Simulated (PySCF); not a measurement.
Spin–spin coupling calculation of C9H8

The run: spin–spin coupling calculation of C9H8. Method and program: PBE0/pcSseg-1 indirect spin-spin coupling, non-relativistic, gas phase (PySCF 2.14.0).

The geometry comes from this level: GFN2-xTB.

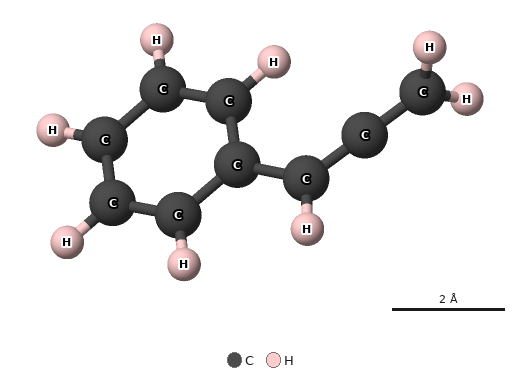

*The input geometry (ball-and-stick view, seen at a tilt).*

Bond lengths as drawn: C–C 1.29 to 1.46 Å and C–H 1.08 Å.

## Input
```
{"job": {"kind": "j", "xc": "PBE0", "basis": "pcSseg-1"}, "charge": 0, "multiplicity": 1}
C      3.489858     0.613239    -0.158881
C      2.452482    -0.137725     0.014918
C      1.403259    -0.894022     0.187476
C      0.020457    -0.439271     0.095597
C     -1.021070    -1.342785     0.300180
C     -2.337352    -0.929392     0.218951
C     -2.636021     0.391703    -0.068398
C     -1.608406     1.298889    -0.275538
C     -0.292279     0.889548    -0.193851
H      3.957883     1.138494     0.659200
H      3.941508     0.744385    -1.130000
H      1.544700    -1.943723     0.417407
H     -0.795516    -2.376012     0.525027
H     -3.134403    -1.640650     0.381704
H     -3.665000     0.713762    -0.130343
H     -1.837936     2.330712    -0.500824
H      0.510839     1.594878    -0.352537
```

The first line tells a small driver script what to run in PySCF; the rest is the geometry in Å.

Command:
```bash
OMP_NUM_THREADS=1 python <driver script> task.json out
```

## The program's output
```
coarse grid: 14736 points
cycle   1  E = -347.1498453848  dE =  1.598e+00  |g| = 3.828e-01  |ddm| = 4.321e+00
cycle   2  E = -347.1573250619  dE = -7.480e-03  |g| = 3.672e-01  |ddm| = 1.039e+00
cycle   3  E = -347.1927890058  dE = -3.546e-02  |g| = 4.380e-02  |ddm| = 4.275e-01
cycle   4  E = -347.1929866313  dE = -1.976e-04  |g| = 3.348e-02  |ddm| = 8.256e-02
cycle   5  E = -347.1932905092  dE = -3.039e-04  |g| = 9.863e-03  |ddm| = 4.183e-02
cycle   6  E = -347.1933151738  dE = -2.466e-05  |g| = 2.086e-03  |ddm| = 1.068e-02
cycle   7  E = -347.1933162963  dE = -1.123e-06  |g| = 7.234e-04  |ddm| = 2.475e-03
final grid: 143848 points
cycle   8  E = -347.2479941111  dE = -3.686e-05  |g| = 7.421e-03  |ddm| = 6.816e-02
cycle   9  E = -347.2479951652  dE = -1.054e-06  |g| = 7.297e-03  |ddm| = 1.798e-02
cycle  10  E = -347.2480093271  dE = -1.416e-05  |g| = 6.437e-04  |ddm| = 8.556e-03
cycle  11  E = -347.2480094110  dE = -8.383e-08  |g| = 2.281e-04  |ddm| = 6.955e-04
cycle  12  E = -347.2480094223  dE = -1.133e-08  |g| = 8.901e-05  |ddm| = 2.770e-04
cycle  13  E = -347.2480094243  dE = -1.989e-09  |g| = 2.302e-05  |ddm| = 1.088e-04
cycle  14  E = -347.2480094244  dE = -1.140e-10  |g| = 9.437e-06  |ddm| = 2.707e-05
```

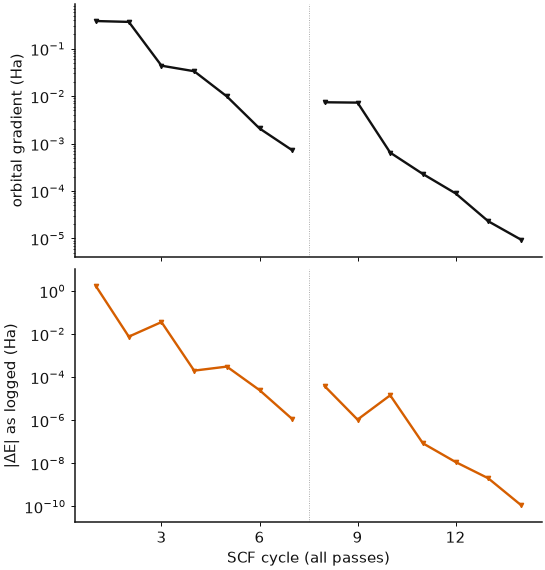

*Convergence of the self-consistent field: orbital gradient and size of the energy change against the SCF cycle. The dotted line marks the change from a coarse to the final integration grid.*

The first 7 cycles use a coarse grid, the final grid takes over at cycle 8, and the field converges after 14 cycles in all.

```
converged SCF energy = -347.2480094244

Indirect spin-spin couplings (Hz)
  i      j    bonds     total        FC       PSO       DSO        SD
  0 C    9 H    1    176.350   174.875     0.889     0.586         -
  0 C   10 H    1    176.209   174.732     0.890     0.587         -
  0 C   11 H    3     11.469    11.508     0.396    -0.435         -
  0 C   12 H    5      0.538     0.554     0.194    -0.210         -
  0 C   13 H    6     -0.207    -0.175     0.166    -0.198         -
  0 C   14 H    7      0.546     0.580     0.145    -0.178         -
  0 C   15 H    6     -0.206    -0.193     0.093    -0.105         -
  0 C   16 H    5      0.635     0.604    -0.176     0.206         -
  1 C    9 H    2    -12.372   -10.708    -1.135    -0.529         -
  1 C   10 H    2    -12.400   -10.734    -1.139    -0.527         -
  1 C   11 H    2    -10.832    -9.284    -1.166    -0.383         -
  1 C   12 H    4     -0.959    -1.034     0.289    -0.215         -
  1 C   13 H    5      0.704     0.755     0.187    -0.238         -
  1 C   14 H    6     -1.226    -1.176     0.171    -0.221         -
  1 C   15 H    5      0.462     0.492     0.117    -0.146         -
  1 C   16 H    4     -1.035    -1.180    -0.278     0.423         -
  2 C    9 H    3     13.675    13.723     0.354    -0.403         -
  2 C   10 H    3     13.696    13.744     0.353    -0.401         -
  2 C   11 H    1    167.850   166.150     0.746     0.954         -
  2 C   12 H    3      5.013     5.076    -0.211     0.148         -
  2 C   13 H    4     -0.239    -0.210     0.240    -0.268         -
  2 C   14 H    5      1.413     1.472     0.242    -0.300         -
  2 C   16 H    3      4.085     4.231    -0.223     0.077         -
  3 C    9 H    4     -6.897    -6.837     0.108    -0.168         -
  3 C   10 H    4     -6.906    -6.846     0.107    -0.167         -
  3 C   11 H    2     -4.984    -4.555    -0.327    -0.102         -
  3 C   12 H    2     -2.960    -1.733    -1.021    -0.206         -
  3 C   13 H    3      7.211     7.383     0.274    -0.447         -
  3 C   14 H    4     -2.982    -2.923     0.334    -0.392         -
  3 C   15 H    3      7.004     7.173     0.274    -0.443         -
  3 C   16 H    2     -3.098    -1.889    -1.046    -0.163         -
  4 C    9 H    5      2.824     2.859     0.150    -0.185         -
  4 C   10 H    5      2.830     2.866     0.149    -0.185         -
  4 C   11 H    3      4.180     4.377    -0.360     0.163         -
  4 C   12 H    1    154.187   152.800     0.424     0.963         -
  4 C   13 H    2     -2.905    -1.648    -0.932    -0.325         -
  4 C   14 H    3      7.173     7.367     0.309    -0.502         -
  4 C   15 H    4     -2.652    -2.563     0.346    -0.434         -
  4 C   16 H    3      5.668     5.839     0.308    -0.479         -
  5 C    9 H    6     -2.066    -2.017     0.112    -0.161         -
  5 C   10 H    6     -2.070    -2.021     0.112    -0.161         -
  5 C   11 H    4     -0.698    -0.662     0.174    -0.210         -
  5 C   12 H    2     -3.475    -2.205    -0.954    -0.316         -
  5 C   13 H    1    156.038   154.711     0.444     0.884         -
  5 C   14 H    2     -3.116    -1.843    -0.924    -0.349         -
  5 C   15 H    3      7.194     7.397     0.308    -0.511         -
  5 C   16 H    4     -2.480    -2.422     0.369    -0.427         -
  6 C    9 H    7      2.507     2.552     0.099    -0.145         -
  6 C   10 H    7      2.512     2.557     0.099    -0.145         -
  6 C   11 H    5      0.696     0.790     0.162    -0.256         -
  6 C   12 H    3      6.922     7.122     0.300    -0.500         -
  6 C   13 H    2     -3.172    -1.901    -0.923    -0.348         -
  6 C   14 H    1    156.200   154.858     0.466     0.876         -
  6 C   15 H    2     -2.820    -1.589    -0.889    -0.342         -
  6 C   16 H    3      7.184     7.377     0.293    -0.486         -
  7 C    9 H    6     -1.905    -1.879     0.094    -0.120         -
  7 C   10 H    6     -1.909    -1.883     0.094    -0.119         -
  7 C   11 H    4      0.157     0.215     0.268    -0.326         -
  7 C   12 H    4     -2.334    -2.272     0.375    -0.437         -
  7 C   13 H    3      7.254     7.459     0.307    -0.511         -
  7 C   14 H    2     -2.921    -1.683    -0.891    -0.346         -
  7 C   15 H    1    156.037   154.728     0.421     0.887         -
  7 C   16 H    2     -3.660    -2.378    -0.978    -0.304         -
  8 C    9 H    5      2.648     2.692     0.009    -0.053         -
  8 C   10 H    5      2.654     2.698     0.008    -0.052         -
  8 C   11 H    3      4.961     5.061     0.329    -0.428         -
  8 C   12 H    3      5.561     5.726     0.321    -0.486         -
  8 C   13 H    4     -2.754    -2.670     0.347    -0.431         -
  8 C   14 H    3      7.189     7.381     0.304    -0.496         -
  8 C   15 H    2     -2.799    -1.495    -0.990    -0.314         -
  8 C   16 H    1    156.170   154.843     0.320     1.007         -
  9 H   10 H    2    -16.187   -16.111     3.540    -3.616         -
  9 H   11 H    4     -9.063    -8.787     1.085    -1.361         -
  9 H   12 H    6     -1.242    -1.100     0.568    -0.710         -
  9 H   13 H    7      0.390     0.525     0.550    -0.684         -
  9 H   14 H    8     -1.245    -1.122     0.501    -0.623         -
  9 H   15 H    7      0.414     0.489     0.314    -0.389         -
  9 H   16 H    6     -1.023    -1.043    -0.253     0.273         -
 10 H   11 H    4     -9.072    -8.796     1.084    -1.360         -
 10 H   12 H    6     -1.245    -1.103     0.566    -0.708         -
 10 H   13 H    7      0.392     0.526     0.549    -0.684         -
 10 H   14 H    8     -1.247    -1.125     0.501    -0.623         -
 10 H   15 H    7      0.415     0.490     0.313    -0.388         -
 10 H   16 H    6     -1.024    -1.045    -0.255     0.276         -
 11 H   14 H    6     -0.551    -0.355     0.938    -1.134         -
 11 H   15 H    5      0.310     0.527     1.134    -1.351         -
 11 H   16 H    4     -0.598    -0.325     1.436    -1.709         -
 12 H   13 H    3      6.284     6.499     0.117    -0.332         -
 12 H   15 H    5      0.502     0.832     1.528    -1.857         -
 12 H   16 H    4      0.694     1.023     1.577    -1.906         -
 13 H   14 H    3      6.022     6.260     0.214    -0.452         -
 13 H   15 H    4      0.304     0.636     1.554    -1.887         -
 13 H   16 H    5      0.587     0.909     1.507    -1.829         -
 14 H   15 H    3      5.888     6.115     0.214    -0.442         -
 14 H   16 H    4      0.163     0.478     1.495    -1.810         -
 15 H   16 H    3      6.552     6.753     0.082    -0.282         -
```

## Results in brief

```csv
quantity,value
outcome,converged
total energy,−347.248009 hartree
HOMO,−6.50 eV
LUMO,−0.93 eV
dipole moment,0.20 D
hardware,"1 CPU thread, shared host"
wall time,49 s
peak memory,0.91 GiB
```

## Remarks

Settings chosen away from the usual ones: PBE0/pcSseg-1.

Hardware used: one thread of Arm Neoverse N1. The machine was shared with other jobs.
